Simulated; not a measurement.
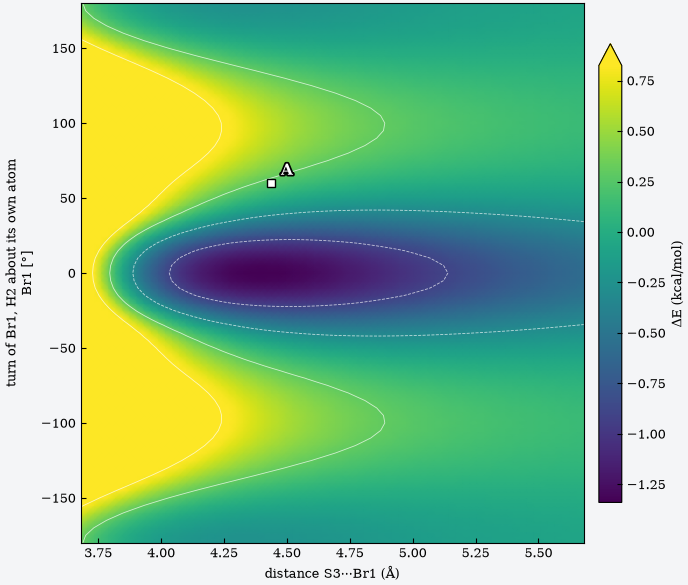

The pair BrH···H₂S. 
- The turn is about an axis along (0.52, −0.78, −0.35) in the frame of the relaxed pair, normal to the line between the partners.
- Coordinates scanned: (1) distance S3···Br1; (2) turn of Br1, H2 about its own atom Br1.
- Grid: 15 × 15 points.
- Points are written as (first, second).
- Energies: kcal/mol, counted from the two partners far apart, frozen as in the relaxed pair, each in its own basis (no counterpoise correction).
- All numbers below come from an electronic-structure code, RHF/def2-TZVPD.

The picture shows a smooth colour map with a few white contour lines, one colour for all values above the top of the scale, the point A. Between grid points the surface is interpolated.

### Is A at rest? If not, where is it pushed?

A, at (4.438 Å, 60°), is not a stationary point. The computed force is 0.87 kcal/mol for each Å towards larger values of distance S3···Br1 and 0.019 kcal/mol for each degree towards smaller values of the second coordinate.

Time and hardware: the run behind this (5 atoms in its input) needed 17 min of wall time on one thread of Arm Neoverse N1. The host was shared, so the time is rough. The program was a development build.
